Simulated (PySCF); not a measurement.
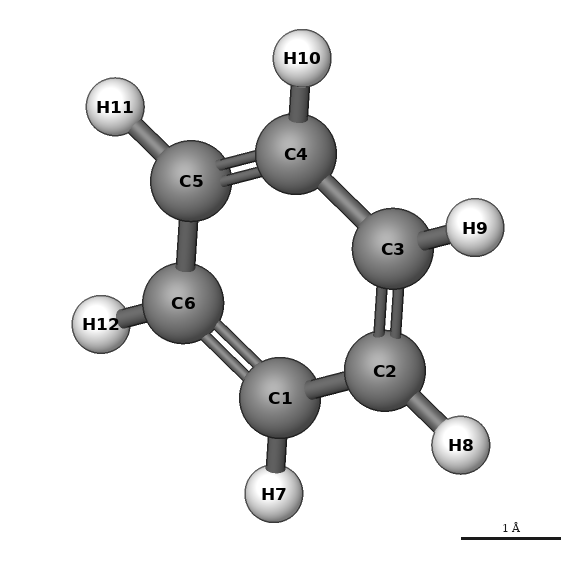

The view is orthographic, and the bar gives the scale. The computed structure is the end point of a PBE0-D3(BJ)/def2-SVP optimisation. No frequency run is at hand to confirm it as a minimum.

Write Cartesian coordinates in Å in the frame of the picture: x to the right, y up, z towards the viewer, origin at the mean of the atomic positions.

```xyz
12
C6H6
C   -0.08  -1.24  -0.64
C    0.98  -0.96   0.22
C    1.06   0.28   0.86
C    0.08   1.24   0.64
C   -0.98   0.96  -0.22
C   -1.06  -0.28  -0.86
H   -0.14  -2.21  -1.13
H    1.75  -1.72   0.40
H    1.90   0.49   1.53
H    0.14   2.21   1.13
H   -1.75   1.72  -0.40
H   -1.90  -0.49  -1.53
```

Cost: the PBE0-D3(BJ)/def2-SVP geometry optimisation behind this (12 atoms in its input) took 12 s of wall time on one thread (processor not recorded).
